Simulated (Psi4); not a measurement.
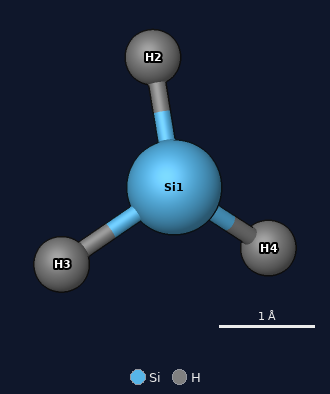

*The input geometry (ball-and-stick view, seen at a tilt; atoms are numbered from 1 in the order of the input).*

# Excited-state calculation, with input and output: SiH₃

The run: excited-state calculation of SiH₃, multiplicity 2. Method and program: TDDFT (wB97)/cc-pVTZ, UKS (Psi4 1.11).

The atoms were displaced at random from an optimised geometry.

## Input (input.dat)
```python
memory 1.6 GB

molecule mol {
  0 2
  Si     0.170996    -0.001133    -0.093205
  H      0.563596     0.628392     1.095115
  H     -0.241423    -1.400021     0.027657
  H     -0.590432     0.778539    -1.041217
  units angstrom
}

set basis cc-pVTZ
set reference uks
set save_jk true

from psi4.driver.procrouting.response.scf_response import tdscf_excitations
E, wfn = energy('wb97', return_wfn=True)
states = tdscf_excitations(wfn, states=3, tda=False)
print_variables()
```

Machine: 1 thread of INTEL XEON PLATINUM @ 2.30GHz (Emerald Rapids), 24 GiB of memory available, shared host.

Run as:
```bash
psi4 -i input.dat -o output.dat -n 1
```

## Log
```
Psi4 1.11 release

   => Loading Basis Set <=

    Name: CC-PVTZ
    Role: ORBITAL
    Keyword: BASIS

         ---------------------------------------------------------
                                   SCF
                              UKS Reference
                        1 Threads,   1525 MiB Core
         ---------------------------------------------------------

  ==> Geometry <==

    Molecular point group: c1
    Full point group: C1

    Geometry (in Angstrom), charge = 0, multiplicity = 2:

       Center              X                  Y                   Z               Mass
    ------------   -----------------  -----------------  -----------------  -----------------
         SI           0.025398389747    -0.000335146247    -0.011741659712    27.976926534650
         H            0.417998389747     0.629189853753     1.176578340288     1.007825032230
         H           -0.387020610253    -1.399223146247     0.109120340288     1.007825032230
         H           -0.736029610253     0.779336853753    -0.959753659712     1.007825032230

  Running in c1 symmetry.

  Rotational constants: A =      5.29233  B =      5.18500  C =      2.81296 [cm^-1]
  Rotational constants: A = 158660.19783  B = 155442.53196  C =  84330.47618 [MHz]
  Nuclear repulsion =   16.130985654666599

  Charge       = 0
  Multiplicity = 2
  Electrons    = 17
  Nalpha       = 9
  Nbeta        = 8

  ==> Algorithm <==

  SCF Algorithm Type is DF.
  DIIS enabled.
  MOM disabled.
  Fractional occupation disabled.
  Guess Type is SAD.
  Energy threshold   = 1.00e-06
  Density threshold  = 1.00e-06
  Integral threshold = 1.00e-12

  ==> Primary Basis <==

  Basis Set: CC-PVTZ
    Blend: CC-PVTZ
    Number of shells: 30
    Number of basis functions: 76
    Number of Cartesian functions: 84
    Spherical Harmonics?: true
    Max angular momentum: 3

  ==> DFT Potential <==

   => LibXC <=

    Version 7.1.2

   => Composite Functional: WB97 <=

    wB97 GGA Exchange-Correlation Functional

    Deriv               =              1
    GGA                 =           TRUE
    Meta                =          FALSE

    Exchange Hybrid     =          FALSE
    MP2 Hybrid          =          FALSE

   => Exchange-Correlation Functionals <=

    1.0000   wB97 range-separated functional

   => Exact (HF) Exchange <=

    1.0000            HF,LR [omega = 0.4000]

   => LibXC Density Thresholds  <==

    XC_HYB_GGA_XC_WB97:  1.00E-14

   => Molecular Quadrature <=

    Radial Scheme          =       TREUTLER
    Pruning Scheme         =           NONE
    Nuclear Scheme         =       TREUTLER

    Blocking Scheme        =         OCTREE
    BS radius alpha        =              1
    Pruning alpha          =              1
    Radial Points          =             75
    Spherical Points       =            302
    Total Points           =          87408
    Total Blocks           =            705
    Max Points             =            256
    Max Functions          =             76
    Weights Tolerance      =       1.00E-15

   => Loading Basis Set <=

    Name: (CC-PVTZ AUX)
    Role: JKFIT
    Keyword: DF_BASIS_SCF

  ==> Integral Setup <==

  DFHelper Memory: AOs need 0.029 GiB; user supplied 0.934 GiB.
  SCF_SUBTYPE=INCORE selected. In-core MEM_DF algorithm will be used.
  Using in-core AOs.

  ==> MemDFJK: Density-Fitted J/K Matrices <==

    J tasked:                   Yes
    K tasked:                    No
    wK tasked:                  Yes
    Omega:                4.000E-01
    Memory [MiB]:               956
    Algorithm:                 Core
    Schwarz Cutoff:           1E-12
    Mask sparsity (%):       0.0000
    Fitting Condition:        1E-10

   => Auxiliary Basis Set <=

  Basis Set: (CC-PVTZ AUX)
    Blend: CC-PVTZ-JKFIT
    Number of shells: 67
    Number of basis functions: 211
    Number of Cartesian functions: 250
    Spherical Harmonics?: true
    Max angular momentum: 4

  Cached 100.0% of DFT collocation blocks in 0.184 [GiB].

  Minimum eigenvalue in the overlap matrix is 2.5557153233E-03.
  Reciprocal condition number of the overlap matrix is 5.2331688848E-04.
    Using symmetric orthogonalization.

  ==> Pre-Iterations <==

  SCF Guess: Superposition of Atomic Densities via on-the-fly atomic UHF (no occupation information).

   -------------------------
    Irrep   Nso     Nmo
   -------------------------
     A         76      76
   -------------------------
    Total      76      76
   -------------------------

  ==> Iterations <==

                           Total Energy        Delta E     RMS |[F,P]|

   @DF-UKS iter SAD:  -290.75956758640677   -2.90760e+02   0.00000e+00
   @DF-UKS iter   1:  -291.20069939083675   -4.41132e-01   2.56518e-03 DIIS/ADIIS
   @DF-UKS iter   2:  -291.21443138837924   -1.37320e-02   1.02710e-03 DIIS/ADIIS
   @DF-UKS iter   3:  -291.21619771607863   -1.76633e-03   1.77211e-04 DIIS/ADIIS
   @DF-UKS iter   4:  -291.21658955156073   -3.91835e-04   4.19793e-05 DIIS
   @DF-UKS iter   5:  -291.21662048418125   -3.09326e-05   1.62984e-05 DIIS
   @DF-UKS iter   6:  -291.21662535348145   -4.86930e-06   5.71922e-06 DIIS
   @DF-UKS iter   7:  -291.21662606509369   -7.11612e-07   1.39505e-06 DIIS
   @DF-UKS iter   8:  -291.21662609568398   -3.05903e-08   4.24589e-07 DIIS
  Energy and wave function converged.

  ==> Post-Iterations <==

   Electrons on quadrature grid:
      Nalpha   =    9.0000002258 ; deviation = 2.258e-07
      Nbeta    =    8.0000001227 ; deviation = 1.227e-07
      Ntotal   =   17.0000003485 ; deviation = 3.485e-07

   @Spin Contamination Metric:   2.682158538E-03
   @S^2 Expected:                7.500000000E-01
   @S^2 Observed:                7.526821585E-01
   @S   Expected:                5.000000000E-01
   @S   Observed:                5.000000000E-01

    Orbital Energies [Eh]
    ---------------------

    Alpha Occupied:

       1A    -65.689823     2A     -5.293842     3A     -3.690924
       4A     -3.687014     5A     -3.686815     6A     -0.692425
       7A     -0.488121     8A     -0.478918     9A     -0.302430

    Alpha Virtual:

      10A      0.126918    11A      0.134135    12A      0.140332
      13A      0.237189    14A      0.280935    15A      0.282274
      16A      0.285634    17A      0.286763    18A      0.340141
      19A      0.408450    20A      0.411647    21A      0.428794
      22A      0.512590    23A      0.681408    24A      0.692090
      25A      0.757609    26A      0.854670    27A      0.862092
      28A      0.907890    29A      1.023981    30A      1.030748
      31A      1.069758    32A      1.070900    33A      1.076292
      34A      1.177795    35A      1.184834    36A      1.299727
      37A      1.303203    38A      1.306694    39A      1.349243
      40A      1.465230    41A      1.472890    42A      1.540070
      43A      1.574735    44A      1.684033    45A      1.722596
      46A      2.268914    47A      2.390551    48A      2.397693
      49A      2.633972    50A      2.920620    51A      2.930027
      52A      3.258843    53A      3.326648    54A      3.331951
      55A      3.428219    56A      3.505118    57A      3.508839
      58A      3.594834    59A      3.635346    60A      3.637987
      61A      3.649983    62A      3.688334    63A      3.701351
      64A      3.792397    65A      4.016291    66A      4.029683
      67A      4.042966    68A      4.107446    69A      4.124810
      70A      4.284064    71A      4.287358    72A      4.315507
      73A      4.328541    74A      4.799664    75A      4.859959
      76A      5.026712

    Beta Occupied:

       1A    -65.687305     2A     -5.292845     3A     -3.686356
       4A     -3.685920     5A     -3.685736     6A     -0.662826
       7A     -0.482837     8A     -0.473716

    Beta Virtual:

       9A     -0.023246    10A      0.137873    11A      0.140372
      12A      0.146674    13A      0.229367    14A      0.283333
      15A      0.284577    16A      0.295990    17A      0.297001
      18A      0.396779    19A      0.424266    20A      0.427985
      21A      0.433504    22A      0.508875    23A      0.683524
      24A      0.695063    25A      0.759439    26A      0.851865
      27A      0.858958    28A      0.904852    29A      1.020953
      30A      1.027821    31A      1.088631    32A      1.092168
      33A      1.094487    34A      1.189665    35A      1.196569
      36A      1.300895    37A      1.306581    38A      1.312245
      39A      1.350251    40A      1.485881    41A      1.493095
      42A      1.543946    43A      1.589311    44A      1.683471
      45A      1.722287    46A      2.272199    47A      2.393325
      48A      2.400324    49A      2.637669    50A      2.920758
      51A      2.930317    52A      3.264392    53A      3.329704
      54A      3.334816    55A      3.431861    56A      3.509384
      57A      3.513155    58A      3.597529    59A      3.636466
      60A      3.638994    61A      3.649393    62A      3.690716
      63A      3.703482    64A      3.791560    65A      4.015711
      66A      4.029086    67A      4.044795    68A      4.109105
      69A      4.126877    70A      4.284195    71A      4.287542
      72A      4.320671    73A      4.332502    74A      4.798836
      75A      4.859019    76A      5.029982

    Final Occupation by Irrep:
              A
    DOCC [     8 ]
    SOCC [     1 ]
    NA   [     9 ]
    NB   [     8 ]

  @DF-UKS Final Energy:  -291.21662609568398

   => Energetics <=

    Nuclear Repulsion Energy =             16.1309856546665991
    One-Electron Energy =                -434.7041487014067798
    Two-Electron Energy =                 145.8970722833963123
    DFT Exchange-Correlation Energy =     -18.5405353323400774
    Empirical Dispersion Energy =           0.0000000000000000
    VV10 Nonlocal Energy =                  0.0000000000000000
    Total Energy =                       -291.2166260956839778

  UHF NO Occupations:
  HONO-2 :    7  A 1.9998175
  HONO-1 :    8  A 1.9990131
  HONO-0 :    9  A 1.0000000
  LUNO+0 :   10  A 0.0009869
  LUNO+1 :   11  A 0.0001825
  LUNO+2 :   12  A 0.0001695
  LUNO+3 :   13  A 0.0000015

Computation Completed

Properties will be evaluated at   0.000000,   0.000000,   0.000000 [a0]

Properties computed using the SCF density matrix

 Multipole Moments:

 ------------------------------------------------------------------------------------
     Multipole            Electronic (a.u.)      Nuclear  (a.u.)        Total (a.u.)
 ------------------------------------------------------------------------------------

 L = 1.  Multiply by 2.5417464519 to convert [e a0] to [Debye]
 Dipole X            :          0.5855514           -0.6604109           -0.0748595
 Dipole Y            :          0.0298508            0.0087145            0.0385653
 Dipole Z            :         -0.2379124            0.3053075            0.0673951
 Magnitude           :                                                    0.1078579

 ------------------------------------------------------------------------------------

	total time  =          4 seconds =       0.07 minutes

******************************************************************************************
**********                               WARNING                                **********
**********       The names of excited state variables changed between 1.5       **********
**********     and 1.6. For a quick solution, remove the symmetry specifier     **********
**********   from the variable name. For full details, see 'Notes on Psivars'   **********
**********                        in the documentation.                         **********
******************************************************************************************

         ---------------------------------------------------------
                         TDSCF excitation energies
         ---------------------------------------------------------

  ==> Options <==

     Residual threshold  : 1.0000e-04
     Initial guess       : denominators
     Reference           : UHF
     Solver type         : RPA (Hamiltonian)

  ==> Requested Excitations <==

      3 singlet states with A symmetry

  ==> Seeking the lowest 3 singlet states with A symmetry

                        Generalized Hamiltonian Solver

  ==> Options <==

    Max number of iterations        = 60
    Eigenvector tolerance           = 1.0000e-04
    Max number of expansion vectors = 600

  => Iterations <=
                              Max[D[value]]     Max[|R|]   # vectors
  HamiltonianSolver iter   1:   2.12946e-01  1.56789e-01     12
  HamiltonianSolver iter   2:   1.10193e-02  5.56031e-02     18
  HamiltonianSolver iter   3:   1.09817e-03  3.27642e-02     24
  HamiltonianSolver iter   4:   4.77868e-04  1.86686e-02     30
  HamiltonianSolver iter   5:   1.07979e-04  1.61802e-02     36
  HamiltonianSolver iter   6:   8.90431e-05  5.63751e-03     42
  HamiltonianSolver iter   7:   6.44105e-06  1.25137e-03     46
  HamiltonianSolver iter   8:   3.28677e-07  3.73583e-04     50
  HamiltonianSolver iter   9:   4.44719e-08  1.29533e-04     52
  HamiltonianSolver iter  10:   1.23473e-08  6.64593e-05     54      Converged

******************************************************************************************
**********                               WARNING                                **********
**********  Length-gauge rotatory strengths are **NOT** gauge-origin invariant  **********
******************************************************************************************

                                    Excitation Energy         Total Energy        Oscillator Strength             Rotatory Strength
     #   Sym: GS->ES (Trans)        au              eV              au          au (length)    au (velocity)    au (length)    au (velocity)
    ---- -------------------- --------------- --------------- --------------- --------------- --------------- --------------- ---------------
     1        A->A (1 A)       0.19697         5.35977        -291.01966       0.0219          0.0224          0.0012          0.0012
     2        A->A (1 A)       0.19946         5.42763        -291.01716       0.0173          0.0173         -0.0008         -0.0007
     3        A->A (1 A)       0.20477         5.57201        -291.01186       0.0189          0.0193         -0.0573         -0.0589

Contributing excitations and de-excitations
Only contributions with abs(coeff) > 1.00e-01 will be printed:

Excited State    1 (1 A):   0.19697 au   231.32 nm f = 0.0219
Alpha orbitals:
  Sums of squares: Xssq =  8.629092e-01; Yssq =  1.053438e-03; Xssq - Yssq =  8.618557e-01
      9a (a) ->  10a (a)    0.179192 ( 3.211%)
      9a (a) ->  11a (a)    0.899170 (80.851%)
      9a (a) ->  19a (a)    0.132905 ( 1.766%)
Beta orbitals:
  Sums of squares: Xssq =  1.386467e-01; Yssq =  5.024209e-04; Xssq - Yssq =  1.381443e-01
      8a (b) ->   9a (b)   -0.364318 (13.273%)

Excited State    2 (1 A):   0.19946 au   228.43 nm f = 0.0173
Alpha orbitals:
  Sums of squares: Xssq =  9.780440e-01; Yssq =  1.804503e-03; Xssq - Yssq =  9.762395e-01
      9a (a) ->  10a (a)   -0.944118 (89.136%)
      9a (a) ->  11a (a)    0.180357 ( 3.253%)
      9a (a) ->  12a (a)   -0.184848 ( 3.417%)
Beta orbitals:
  Sums of squares: Xssq =  2.578815e-02; Yssq =  2.027650e-03; Xssq - Yssq =  2.376050e-02
      7a (b) ->   9a (b)    0.102658 ( 1.054%)

Excited State    3 (1 A):   0.20477 au   222.51 nm f = 0.0189
Alpha orbitals:
  Sums of squares: Xssq =  7.481270e-01; Yssq =  1.128805e-03; Xssq - Yssq =  7.469982e-01
      9a (a) ->  10a (a)   -0.169220 ( 2.864%)
      9a (a) ->  11a (a)    0.179346 ( 3.216%)
      9a (a) ->  12a (a)    0.817143 (66.772%)
      9a (a) ->  20a (a)    0.116218 ( 1.351%)
Beta orbitals:
  Sums of squares: Xssq =  2.536512e-01; Yssq =  6.493555e-04; Xssq - Yssq =  2.530018e-01
      7a (b) ->   9a (b)   -0.295895 ( 8.755%)
      8a (b) ->   9a (b)    0.398311 (15.865%)

******************************************************************************************
**********                               WARNING                                **********
**********       The names of excited state variables changed between 1.5       **********
**********     and 1.6. For a quick solution, remove the symmetry specifier     **********
**********   from the variable name. For full details, see 'Notes on Psivars'   **********
**********                        in the documentation.                         **********
******************************************************************************************

  Variable Map:
  ----------------------------------------------------------------------------
  "CURRENT ENERGY"              =>    -291.216626095684
  "CURRENT REFERENCE ENERGY"    =>    -291.216626095684
  "DD SOLVATION ENERGY"         =>       0.000000000000
  "DFT FUNCTIONAL TOTAL ENERGY" =>    -291.216626095684
  "DFT TOTAL ENERGY"            =>    -291.216626095684
  "DFT VV10 ENERGY"             =>       0.000000000000
  "DFT XC ENERGY"               =>     -18.540535332340
  "GRID ELECTRONS ALPHA"        =>       9.000000225812
  "GRID ELECTRONS BETA"         =>       8.000000122737
  "GRID ELECTRONS TOTAL"        =>      17.000000348550
  "NUCLEAR REPULSION ENERGY"    =>      16.130985654667
  "ONE-ELECTRON ENERGY"         =>    -434.704148701407
  "PCM POLARIZATION ENERGY"     =>       0.000000000000
  "PE ENERGY"                   =>       0.000000000000
  "SCF ITERATION ENERGY"        =>    -291.216626095684
  "SCF ITERATIONS"              =>       8.000000000000
  "SCF TOTAL ENERGY"            =>    -291.216626095684
  "TWO-ELECTRON ENERGY"         =>     145.897072283396
  "XC GRID RADIAL POINTS"       =>      75.000000000000
  "XC GRID SPHERICAL POINTS"    =>     302.000000000000
  "XC GRID TOTAL POINTS"        =>   87408.000000000000

  Array Variable Map:
  ----------------------------------------------------------------------------
  "CURRENT DIPOLE"              =>      -0.074859504885 ... 0.067395101697 1 by 3
  "SCF DIPOLE"                  =>      -0.074859504885 ... 0.067395101697 1 by 3
  "SCF TOTAL ENERGIES"          =>    -290.759567586407 ... -291.216626095684 1 by 9

    Psi4 run time: 0:00:16.23
```

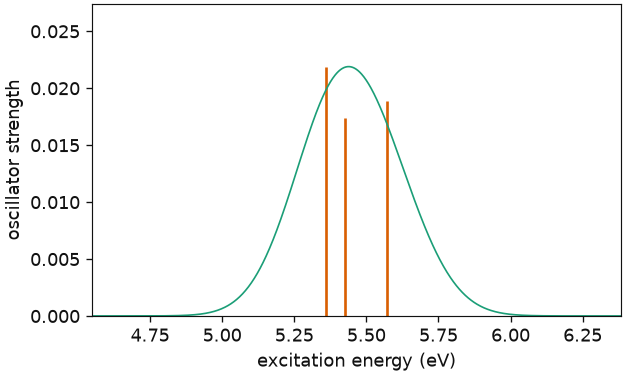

*Computed excitations as sticks (degenerate states added up, dark ones marked on the axis), with a Gaussian envelope of 0.35 eV full width at half maximum, scaled to the tallest.*

Of the 3 states the lowest lies at 5.36 eV (f = 0.022); the strongest line is at 5.36 eV, or 231 nm (f = 0.022).

## Results in brief

```tsv
quantity	value
outcome	converged
total energy	−291.216626 hartree
basis functions	76
⟨S²⟩	0.753
dipole moment	0.27 D
lowest excitation	5.36 eV
wall time	17 s
peak memory	0.5 GiB
```
